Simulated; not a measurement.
# P on Mo(110): the work function

The potential energy of an electron, averaged over planes parallel to the surface, for a clean slab of Mo(110) and one with P on its upper face (PBE). Zero is each slab's Fermi level.

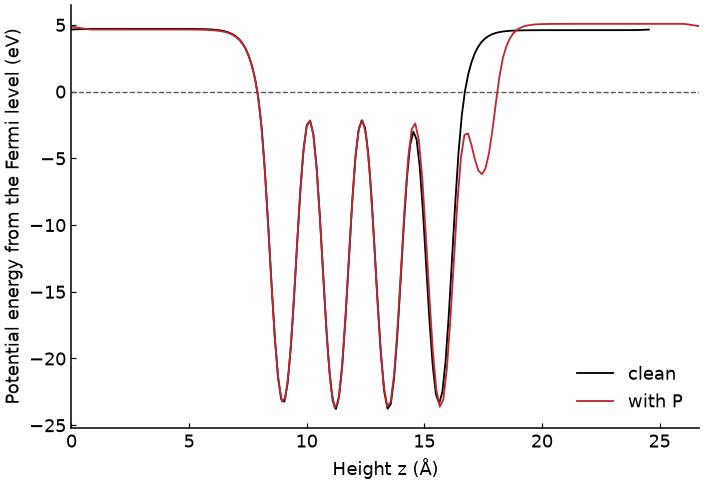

There is one P atom to 14.0 Å² of surface. P raises the work function of the covered face from 4.60 to 5.07 eV; the bare lower face of the same slab stays at 4.64 eV. A rise means that the layer carries a dipole with its negative end outwards, of 0.04 e Å for each adsorbate. The slopes at the cell's edges are the counter-step of the dipole correction.

Unless a measurement is named, the values are calculated.

Wall times of the underlying runs (PBE, cutoff 420 eV), all on 4 threads of Arm Neoverse V1, shared host:

| run | formula | atoms | k-mesh | wall time |
| --- | --- | --- | --- | --- |
| relaxation of atoms | Mo | 4 | 12×12×1 | 28 s |
| relaxation of atoms and DOS | Mo8P | 18 | 6×6×1 | 9.5 min |
